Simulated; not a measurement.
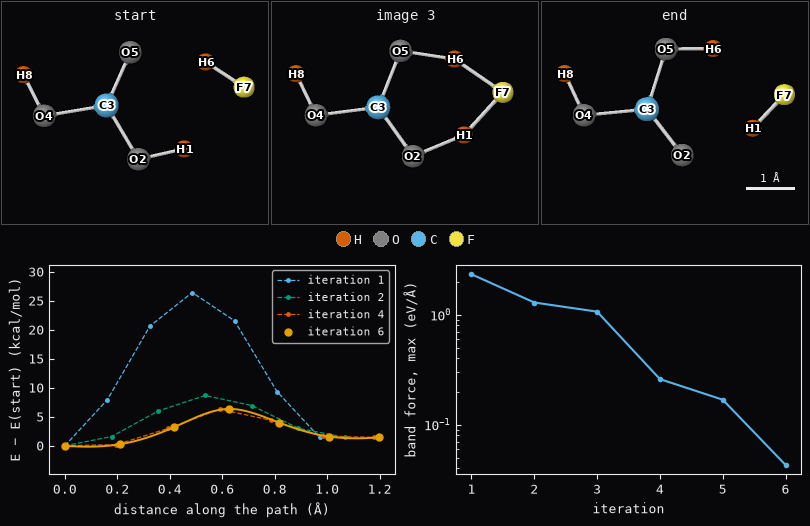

NEB run on CH₃FO₃. Images are numbered from 0 (start) to 6 (end). The plot follows the band through its iterations. The picture is a ball-and-stick view, seen face on.

Computed with RKS PBE0-D4/def2-SVP.

Input
```yaml
crystal:
  periodic: [false, false, false]
  atoms:
    - {symbol: H, position_ang: [-0.174653, 0.089138, -1.433860]}
    - {symbol: O, position_ang: [0.173906, -0.712535, -0.989284]}
    - {symbol: C, position_ang: [0.207511, -0.469178, 0.296001]}
    - {symbol: O, position_ang: [0.669073, -1.510830, 0.961737]}
    - {symbol: O, position_ang: [-0.135641, 0.571729, 0.833614]}
    - {symbol: H, position_ang: [-0.616508, 1.537426, -0.323238]}
    - {symbol: F, position_ang: [-0.793700, 1.766116, -1.242153]}
    - {symbol: H, position_ang: [0.670011, -1.271765, 1.897183]}
basis:
  gaussian: {orbitals: def2-SVP}
hamiltonian: {xc: pbe0, dispersion: d4}
neb:
  images: 5
  climbing: true
  max_iterations: 30
  initial_path: idpp
  spring: 500.0
  final_atoms:
    - {symbol: H, position_ang: [-0.387907, 0.603292, -1.613049]}
    - {symbol: O, position_ang: [0.178730, -0.723954, -0.986748]}
    - {symbol: C, position_ang: [0.227277, -0.543159, 0.210279]}
    - {symbol: O, position_ang: [0.662731, -1.475061, 1.035975]}
    - {symbol: O, position_ang: [-0.133930, 0.567417, 0.832416]}
    - {symbol: H, position_ang: [-0.443474, 1.205773, 0.153029]}
    - {symbol: F, position_ang: [-0.727580, 1.506401, -1.572729]}
    - {symbol: H, position_ang: [0.624154, -1.140608, 1.940827]}
```

Command:
```bash
dft run in.yaml --threads 4 --pin off --events-out ev --progress --plain --max-ram 9574MiB
```

How did the profile develop, and is the result final?

The run is converged, with reservations. The band converged in 6 iterations. The largest component of the band force went from 2.3 to 0.043 eV/Å. The climbing image converged on the top of the path. Its curvatures weren't checked. The largest force component is 0.22 eV/Å at the start and 0.23 eV/Å at the end; unless such forces sit on atoms held in place, that end is no minimum, and the barrier measured from it can be far off. The settings are unsound (stiff springs), so the numbers of this run aren't to be trusted. The first iteration put the highest image at 26.4 kcal/mol. Forward barrier 6.4 kcal/mol, backward barrier 4.9 kcal/mol, with image 3 at the top; the reaction energy is +1.5 kcal/mol.

The run behind this (8 atoms in its input) took 39 s (wall time) on 4 threads of Arm Neoverse V2. The host was shared with other jobs. The program was a development build.
